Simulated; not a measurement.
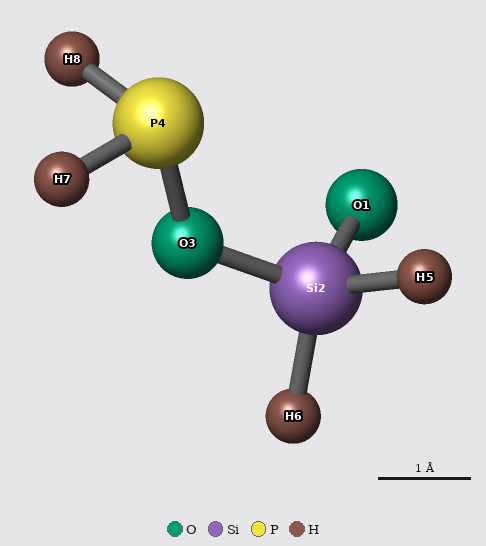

**Figure 1.** The structure as given in the input (ball-and-stick view, seen at a tilt; atoms are numbered from 1 in the order of the input).

# Run report: SiPH$_{4}$O$_{2}$, single-point calculation

SiPH$_{4}$O$_{2}$, multiplicity 2, computed with wB97M-V/def2-SVP, UKS.

The geometry was optimised with B3LYP/def2-SVP.

Input
```yaml
crystal:
  periodic: [false, false, false]
  atoms:
    - {symbol: O, position_ang: [-0.232429, 1.117202, -1.795224]}
    - {symbol: Si, position_ang: [0.821268, 0.555955, -0.626902]}
    - {symbol: O, position_ang: [0.297790, -0.746170, 0.255661]}
    - {symbol: P, position_ang: [-0.843045, -0.867654, 1.486251]}
    - {symbol: H, position_ang: [0.987819, 1.767660, 0.233958]}
    - {symbol: H, position_ang: [2.072447, 0.121529, -1.298102]}
    - {symbol: H, position_ang: [-0.240570, -1.962937, 2.187550]}
    - {symbol: H, position_ang: [-1.776079, -1.738685, 0.830307]}
basis:
  gaussian: {orbitals: def2-SVP}
magnetization: {spin_polarized: true, initial_magnetization: 1}
hamiltonian: {xc: {name: wB97M-V}}
```

Machine: 1 thread of Arm Neoverse V1, 24 GiB of memory available, shared host.

Launch command:
```bash
dft run in.yaml --threads 1 --pin off --max-ram 3480MiB --events-out events.jsonl --progress --plain --runs-dir runs
```

Log
```
Functional definition: wB97M-V
  name "wB97M-V"
  parameter omega = 0.3/bohr
  parameter cx = 0.15
  parameter cx01 = 1.007
  parameter cx10 = 0.259
  parameter css00 = 0.443
  parameter css04 = -1.437
  parameter css10 = -4.535
  parameter css20 = -3.390
  parameter css43 = 4.278
  parameter cos00 = 1.000
  parameter cos10 = 1.358
  parameter cos20 = 2.924
  parameter cos21 = -8.812
  parameter cos60 = -1.390
  parameter cos61 = 9.142
  parameter b = 6.0
  parameter c = 0.01
  gx(w, u) = 1 - cx + cx01*u + cx10*w
  gss(w, u) = css00 + css04*u^4 + css10*w + css20*w^2 + css43*w^4*u^3
  gos(w, u) = cos00 + cos10*w + (cos20 + cos21*u)*w^2 + (cos60 + cos61*u)*w^6
  exchange = spin_sum(e_x_unif_sr(omega)*gx(b97_w, b97_u_x)) + cx*exact_x_sr(omega) + exact_x_lr(omega)
  correlation = spin_sum(e_c_pw_mod_same_spin*gss(b97_w, b97_u_same))
      + integral(e_c_pw_mod_opposite_spin*gos(b97_w_opposite, b97_u_opposite)) + vv10(b, c)
784 factors; integrals over basis functions are off by at most 1.1e-3 eV
257 factors; integrals over basis functions are off by at most 9.3e-6 eV
mean field evaluation 1: about -21299.8926 eV, gradient 4.9e1 eV
mean field evaluation 2: about -21025.7515 eV, gradient 1.5e2 eV
mean field evaluation 4: about -21310.8106 eV, gradient 1.8e1 eV
mean field evaluation 8: about -21313.7639 eV, gradient 4.6e0 eV
mean field evaluation 16: about -21313.9229 eV, gradient 2.4e-2 eV
mean field evaluation 32: about -21313.9231 eV, gradient 1.2e-4 eV
mean field -21313.92305491 eV, -783.2722251721 hartree, gradient 1.9e-5 eV, S^2 0.753614; 2 other end points of the search recorded, 0 dependent functions left out
reference -21313.92309394 eV, -783.2722266064 hartree; 25, 24 occupied and 59, 60 virtual orbitals, 784 factors
Total energy: -21313.92309394 eV, -783.2722266064 hartree
```

Summary

| quantity | value |
| --- | --- |
| outcome | converged |
| total energy | −783.272227 hartree |
| basis functions | 84 |
| ⟨S²⟩ | 0.754 |
| SCF solution under orbital rotations | stable |
| wall time | 44 s |
| peak memory | 0.38 GiB |
